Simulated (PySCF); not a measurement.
## NMR shielding calculation, with input and output: C$_{5}$H$_{10}$O$_{2}$

C$_{5}$H$_{10}$O$_{2}$, computed with GIAO mPW1PW91/pcSseg-1 NMR shielding, non-relativistic, IEF-PCM chloroform (PySCF 2.14.0).

The geometry comes from this level: GFN2-xTB. Figures and captions count atoms from 1; the log counts them from 0 in places.

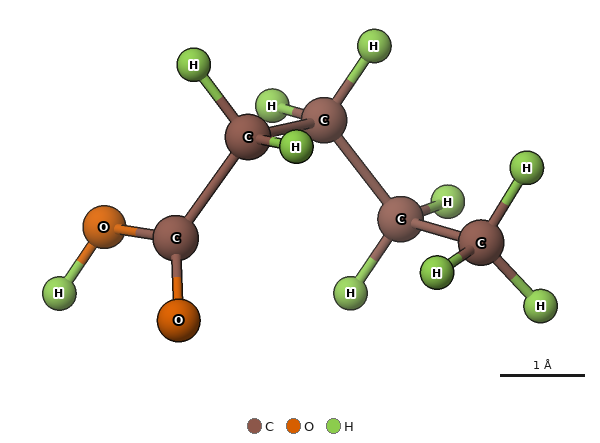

*The structure as given in the input (ball-and-stick view, seen at a tilt).*

## Key numbers

| quantity | value |
| --- | --- |
| outcome | converged |
| total energy | −346.914201 hartree |
| HOMO | −8.07 eV |
| LUMO | 0.25 eV |
| dipole moment | 2.20 D |
| isotropic shielding, C | 5.2 to 172.8 ppm |
| isotropic shielding, O | −99.8 to 126.2 ppm |
| isotropic shielding, H | 25.1 to 31.2 ppm |
| hardware | 1 CPU thread, shared host |
| wall time | 27 s |
| peak memory | 0.87 GiB |

## Input
```
{"job": {"xc": "mPW1PW91", "basis": "pcSseg-1", "solvent": "chloroform", "kind": "nmr", "pop": false}, "charge": 0, "multiplicity": 1}
C     -1.997420    -0.224068    -0.208896
C     -0.842550    -0.948761     0.472553
C      0.040993    -0.022384     1.309061
C      0.732644     1.069554     0.483143
C      1.595265     0.472884    -0.597785
O      1.424297     0.594709    -1.780797
O      2.617178    -0.232631    -0.091989
H     -1.631509     0.445709    -0.982230
H     -2.567869     0.353187     0.515968
H     -2.666310    -0.942418    -0.676841
H     -0.234425    -1.445652    -0.286352
H     -1.243632    -1.722216     1.132018
H     -0.567269     0.460101     2.077082
H      0.807327    -0.617914     1.808820
H      0.000361     1.727229     0.017420
H      1.375009     1.657663     1.140890
H      3.150912    -0.612961    -0.806871
```

The first line tells a small driver script what to run in PySCF; the rest is the geometry in Å.

Launched with:
```bash
OMP_NUM_THREADS=1 python <driver script> task.json out
```

## What the program printed
```
coarse grid: 13808 points
cycle   1  E = -346.6816472967  dE =  8.986e-01  |g| = 9.428e-01  |ddm| = 3.481e+00
cycle   2  E = -346.4395122319  dE =  2.421e-01  |g| = 1.499e+00  |ddm| = 1.475e+00
cycle   3  E = -346.8385060804  dE = -3.990e-01  |g| = 2.349e-01  |ddm| = 9.956e-01
cycle   4  E = -346.8485126165  dE = -1.001e-02  |g| = 6.443e-02  |ddm| = 1.751e-01
cycle   5  E = -346.8491368874  dE = -6.243e-04  |g| = 1.962e-02  |ddm| = 4.153e-02
cycle   6  E = -346.8492175577  dE = -8.067e-05  |g| = 4.119e-03  |ddm| = 1.575e-02
cycle   7  E = -346.8492209664  dE = -3.409e-06  |g| = 9.807e-04  |ddm| = 3.371e-03
final grid: 132176 points
cycle   8  E = -346.9141831994  dE = -4.806e-05  |g| = 9.176e-03  |ddm| = 2.928e-02
cycle   9  E = -346.9141640739  dE =  1.913e-05  |g| = 1.364e-02  |ddm| = 1.513e-02
cycle  10  E = -346.9142003208  dE = -3.625e-05  |g| = 1.825e-03  |ddm| = 8.995e-03
cycle  11  E = -346.9142009392  dE = -6.184e-07  |g| = 3.165e-04  |ddm| = 1.212e-03
cycle  12  E = -346.9142009524  dE = -1.326e-08  |g| = 1.595e-04  |ddm| = 2.677e-04
cycle  13  E = -346.9142009572  dE = -4.756e-09  |g| = 2.467e-05  |ddm| = 1.037e-04
cycle  14  E = -346.9142009573  dE = -1.197e-10  |g| = 3.978e-06  |ddm| = 2.253e-05
```

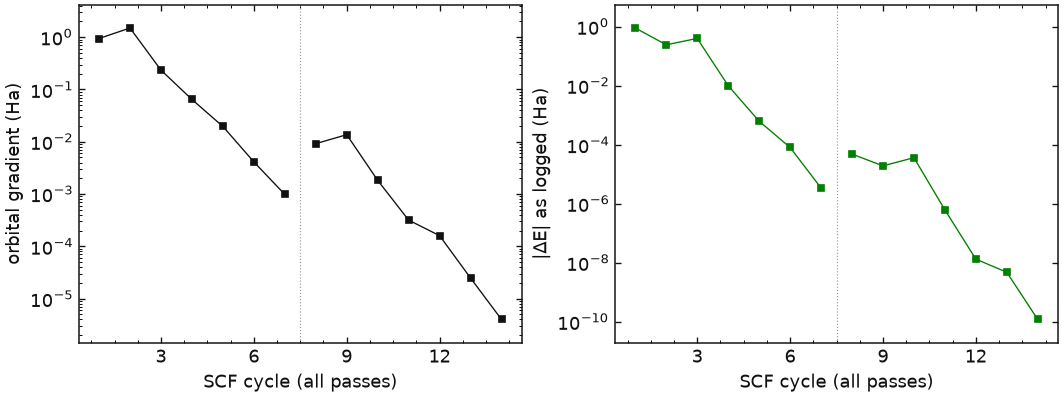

*Convergence of the self-consistent field: orbital gradient and size of the energy change against the SCF cycle. The dotted line marks the change from a coarse to the final integration grid.*

The first 7 cycles use a coarse grid, the final grid takes over at cycle 8, and the field converges after 14 cycles in all.

```
converged SCF energy = -346.9142009573

GIAO shielding tensors (ppm)
atom      isotropic    diamagn.    paramagn.     s11        s22        s33       span
  0 C      172.781     248.485     -75.704    158.051    173.707    186.586     28.535
  1 C      162.487     248.552     -86.064    155.821    161.699    169.942     14.121
  2 C      155.013     248.138     -93.125    150.024    152.140    162.875     12.851
  3 C      150.893     249.564     -98.671    133.429    141.886    177.363     43.934
  4 C        5.152     250.896    -245.744    -96.826     33.583     78.699    175.524
  5 O      -99.760     403.892    -503.652   -352.385   -200.852    253.957    606.341
  6 O      126.227     392.956    -266.729    -35.720    161.782    252.617    288.337
  7 H       30.389      31.852      -1.463     25.234     30.483     35.450     10.216
  8 H       31.160      30.197       0.963     27.087     28.860     37.533     10.445
  9 H       30.590      29.268       1.322     26.123     27.676     37.970     11.847
 10 H       30.509      32.934      -2.426     26.564     30.019     34.944      8.380
 11 H       30.158      30.594      -0.436     24.613     28.825     37.036     12.422
 12 H       30.204      31.060      -0.856     25.902     28.558     36.153     10.251
 13 H       29.583      31.196      -1.613     25.067     28.236     35.447     10.380
 14 H       29.254      31.740      -2.486     26.199     28.637     32.926      6.727
 15 H       29.042      29.026       0.017     25.512     27.217     34.397      8.885
 16 H       25.067      29.967      -4.900     19.193     22.254     33.753     14.560
```

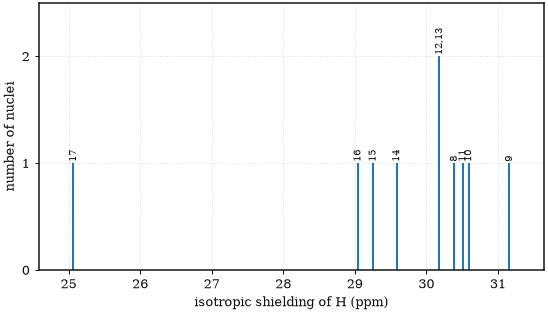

*Isotropic shieldings of the hydrogen nuclei in this fixed geometry, labelled by atom number; shielding grows to the right, so chemical shift grows to the left.*

The least shielded is H17 (25.1 ppm), the most shielded H9 (31.2 ppm).

Hardware: one thread of Intel Xeon Platinum 8259CL. The machine was shared with other jobs.
